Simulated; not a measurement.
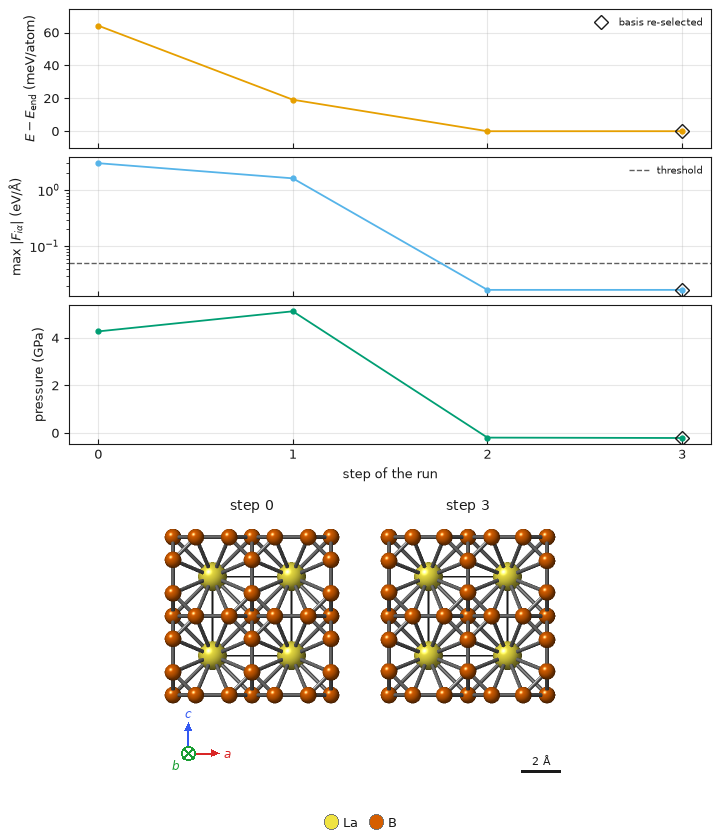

First and last geometry of a relaxation of crystalline LaB₆ (a generated structure, set up in Pm-3m) (coarse preliminary run), with the history of the run. A ball-and-stick model of the cell of the calculation, seen along the b axis.

The calculation used DFT PBE, scalar-relativistic, plane waves, PAW. Settings: plane-wave cutoff 420 eV; k-point mesh 6 × 6 × 6; occupations gaussian; smearing width 0.1 eV; no spin polarisation; cell and atoms relaxed; force threshold 0.05 eV/Å; at most 80 steps.

**What do the curves and the structures tell?**

It converged. The largest moves, 0.050 Å, are those of B atoms. La stays in place. The cell doesn't change. Near-neighbour distances that change, for instance: B–B 1.760 → 1.660 Å, B–B 1.695 → 1.765 Å, B–La 3.068 → 3.054 Å. The space group stays Pm-3m (No. 221). The energy falls by 64.2 meV per atom in 2 accepted moves (3 points after the start). Largest force component: 3 eV/Å at the start, 0.017 eV/Å at the end. Pressure: 4.28 GPa at the start and −0.21 GPa at the end. At 1 point the geometry stayed and the basis and grid were re-selected for the new cell (energy shift of less than 0.05 meV per atom at most each time).

```tsv
step	E − E(0), meV/atom	largest force component, eV/Å	pressure, GPa	volume, Å³/atom	note
0	0.00	3.0218	4.28	10.262	
1	-45.04	1.6244	5.12	10.062	
2	-64.20	0.0168	-0.19	10.258	
3	-64.18	0.0168	-0.21	10.258	same geometry, new basis
```

The PBE cell relaxation behind this (7 atoms in its input) took 3.3 s of wall time on 4 threads of Intel Xeon Platinum 8488C (Sapphire Rapids), with a peak memory of 0.46 GiB. The command was `dft run input.yaml --threads 4 --pin off --max-ram 10240MiB --backend cpu --events-out ev --progress --plain --runs-dir out`. The host was shared with other jobs. The program was a development build.
